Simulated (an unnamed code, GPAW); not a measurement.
# Screening of a field by 2H-MoTe2 bilayer, 2H (AA'), part 3 of 3

Aim: the dipole that a field along the normal induces in 2H-MoTe2 bilayer, 2H (AA').

GPAW 26.7.0 and the unnamed code; unnamed-code plane waves; layer without images along its normal, relaxation of atoms and in-plane cell, with D3(BJ) dispersion (the session's first sound run).

So far. Step 9 (In a field): The dipole is now 0.148 e Å, against -0.0015 in the run without a field.

### 10. In a field

Level of this step: GPAW, PAW setups; slab in vacuum (GPAW).

run.py

```python
import json
import numpy as np
from ase import Atoms
from gpaw import GPAW, PW
from gpaw.external import ConstantElectricField

slab = Atoms(
    ['Te', 'Mo', 'Te', 'Te', 'Mo', 'Te'],
    positions=[
        [-0.00000, 2.02111, 8.00000],
        [-0.00000, -0.00000, 9.81600],
        [-0.00000, 2.02111, 11.63415],
        [-0.00000, -0.00000, 14.84770],
        [-0.00000, 2.02111, 16.66585],
        [-0.00000, -0.00000, 18.48185]],
    cell=[[3.50067, -0.0, -0.0], [-1.75033, 3.03167, -0.0], [-0.0, -0.0, 26.4818]],
    pbc=[True, True, False])

slab.calc = GPAW(mode=PW(400), xc='PBE', kpts={'size': (9, 9, 1), 'gamma': True},
                 occupations={'name': 'fermi-dirac', 'width': 0.05}, nbands='140%',
                 convergence={'density': 1e-05}, maxiter=200,
                 poissonsolver={'dipolelayer': 'xy'},
                 external=ConstantElectricField(0.3, [0, 0, 1]),
                 symmetry={'tolerance': 1e-3}, txt='slab.txt')
result = {}
energy = slab.get_potential_energy()
fermi = slab.calc.get_fermi_level()
v = slab.calc.get_electrostatic_potential().mean((0, 1)) - fermi
n = slab.calc.get_pseudo_density().mean((0, 1))
L = slab.cell[2, 2]
z = np.arange(len(v)) * L / len(v)
low, high = slab.positions[:, 2].min(), slab.positions[:, 2].max()
below, above = np.interp([low - 5.8, high + 5.8], z, v)
slopes = [np.interp(x, z, np.gradient(v, z)) for x in (low - 5.8, high + 5.8)]
eps = np.array([[slab.calc.get_eigenvalues(k, s) for k in range(len(slab.calc.get_ibz_k_points()))]
                for s in range(slab.calc.get_number_of_spins())]) - fermi
top, bottom = eps[eps < 0].max(), eps[eps > 0].min()
dipole = slab.get_dipole_moment()[2]
print(f'energy {energy:.4f} eV, Fermi level {fermi:.4f} eV, dipole {dipole:.5f} e A')
print(f'potential 5.8 A off the faces, from the Fermi level: lower {below:.4f} eV, upper {above:.4f} eV')
print(f'slope of the potential there: lower {slopes[0]:.5f}, upper {slopes[1]:.5f} eV/A')
print(f'nearest levels on the mesh: {top:.4f} and {bottom:.4f} eV')
print('magnetic moment', round(slab.get_magnetic_moment(), 3))
result.update(energy=energy, fermi=fermi, dipole=dipole, below=below, above=above, slopes=slopes, edges=[top, bottom],
              z=z.tolist(), v=v.tolist(), n=n.tolist(), positions=slab.positions.tolist(),
              forces=slab.get_forces(apply_constraint=False).tolist(), moments=slab.get_magnetic_moments().tolist())
json.dump(result, open('result.json', 'w'))
```

Command:

```
$ OMP_NUM_THREADS=1 OPENBLAS_NUM_THREADS=1 python run.py
```

Log:

```text
energy -36.9150 eV, Fermi level 2.5644 eV, dipole 0.22254 e A
potential 5.8 A off the faces, from the Fermi level: lower 6.1807 eV, upper 2.3860 eV
slope of the potential there: lower 0.00002, upper -0.00016 eV/A
nearest levels on the mesh: -0.4022 and 0.4797 eV
magnetic moment 0.0
```

The electrostatic potential energy of an electron (without an applied field's), less the Fermi level, planar mean oscillates, so the rows of the table below give means over windows of 2.5 Å about each position, cut where the curve ends. Its maxima inside the range that stand out by 2 % of the span (Å: eV): 2.6: 6.18, 8.9: -3.54, 10.7: -4.01, 13.2: 2.86, 15.8: -5.39, 17.6: -5.96. Its minima: 8.1: -20.1, 9.9: -17.2, 11.7: -21.3, 14.8: -22.1, 16.6: -19.1, 18.4: -23.0.

The electrostatic potential energy of an electron (without an applied field's), less the Fermi level, planar mean by z; means over each step:

| z (Å) | electrostatic potential energy of an electron (without an applied field's), less the Fermi level, planar mean (eV) |
| --- | --- |
| 0.0 | 5.90 |
| 2.5 | 6.18 |
| 5.0 | 6.09 |
| 7.5 | -6.11 |
| 10.0 | -9.00 |
| 12.5 | -5.97 |
| 15.0 | -10.6 |
| 17.5 | -14.4 |
| 20.0 | -1.41 |
| 22.5 | 2.38 |
| 25.0 | 2.41 |

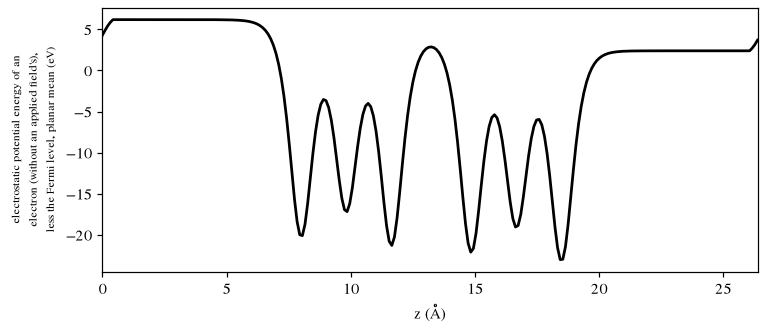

Electrostatic potential energy of an electron (without an applied field's), less the Fermi level, planar mean against z.

The dipole is now 0.223 e Å, against -0.0015 in the run without a field.

### 11. The series

The members are put on one axis.

This step: induced dipole against applied field (GPAW 26.7.0).

Table of dipole along the normal by field:

| field (V/Å) | dipole along the normal (e·Å) |
| --- | --- |
| -0.200 | -0.148 |
| -0.100 | -0.0741 |
| -0.050 | -0.0371 |
| 0.000 | -0.00148 |
| 0.050 | 0.0371 |
| 0.100 | 0.0741 |
| 0.200 | 0.148 |
| 0.300 | 0.223 |

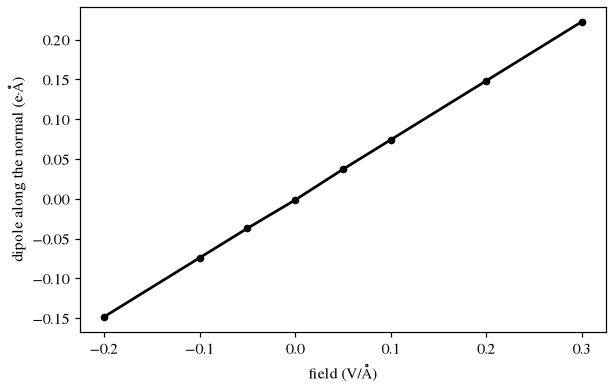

Dipole along the normal, plotted against field.

### 12. Summary of results

| Property | Result |
| --- | --- |
| work function, both faces (Fermi level placed in the gap by the smearing) | 4.27 eV |
| ionisation energy from the upper face (highest filled level on the mesh) | 4.68 eV |
| electron affinity from the upper face (lowest empty Kohn-Sham level on the mesh) | 3.78 eV |
| dipole along the normal | -0.0015 e Å, near the numerical noise |
| induced dipole per field | 0.742 e Å per V/Å |
| out-of-plane polarisability per area, α/(ε0 A) | 12.6 Å |

In words: The field induces 0.742 e Å per V/Å, a polarisable thickness α/(ε0 A) of 12.6 Å beside 10.5 Å between the outermost nuclei. A perfect conductor would give the distance between its two image planes; a dielectric of thickness t gives t(1 - 1/ε). The levels nearest the Fermi level on the mesh lie 0.897 eV apart, so the slab is gapped there: the smearing puts the Fermi level inside the gap, and from either face the ionisation energy is the work function plus 0.41 eV. Both are Kohn-Sham levels on the mesh, and semilocal gaps are too small, so the affinity tends to come out too large and the ionisation energy too small. The induced dipole is linear in the field over this range. The layers' spacing was relaxed with a D3(BJ) dispersion term, which the later single points do not need. With elements this heavy, spin-orbit coupling can move band edges by tenths of an eV. The small printed dipole stands for a step of 25 meV from the lower to the upper face, and the probes find 0.19 meV; values this small are near the numerical noise of both. The layer's cell and atoms come from the relaxation; spin-orbit coupling and temperature are left out.

[Logs are printed without paths, hosts, clocks, repeated set-up lines and the standing remarks that a program may print on its own settings, such as how far it seeks lower states.]

[Hosts, paths, dates, database ids (printed as entryN), source tags and the programs' standing remarks are cut or masked in the printed files.]
